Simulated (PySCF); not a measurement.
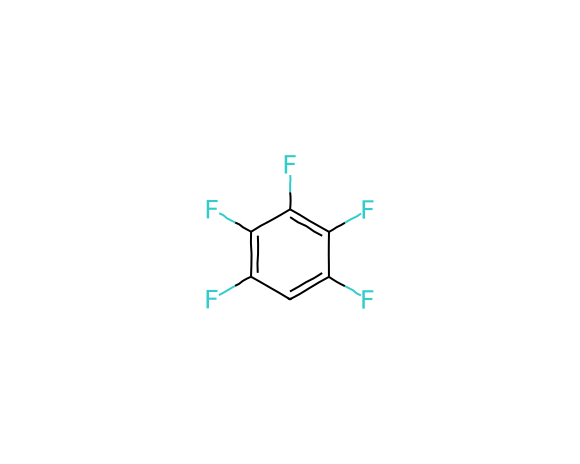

The computed structure is the end point of a PBE0-D3(BJ)/def2-SVP optimisation. No frequency run is at hand to confirm it as a minimum. Program: PySCF 2.14.0.

At this fixed geometry, give HOMO–LUMO gap (eV), HOMO energy (eV) at these levels: B3LYP/pcJ-1; CAM-B3LYP/def2-SVPD; PBE0/pcSseg-1; mPW1PW91/pcSseg-2.

```json
{"level": "B3LYP/pcJ-1", "HOMO–LUMO gap (eV)": "6.20", "HOMO energy (eV)": "−7.47"}
{"level": "CAM-B3LYP/def2-SVPD", "HOMO–LUMO gap (eV)": "8.92", "HOMO energy (eV)": "−9.05"}
{"level": "PBE0/pcSseg-1", "HOMO–LUMO gap (eV)": "6.62", "HOMO energy (eV)": "−7.69"}
{"level": "mPW1PW91/pcSseg-2", "HOMO–LUMO gap (eV)": "6.60", "HOMO energy (eV)": "−7.67"}
```

Time and hardware: 4 timed runs behind this (inputs of 12 atoms) needed 15 to 43 s of wall time each, on 2 threads of AMD EPYC 7R13. The hosts were shared with other jobs.
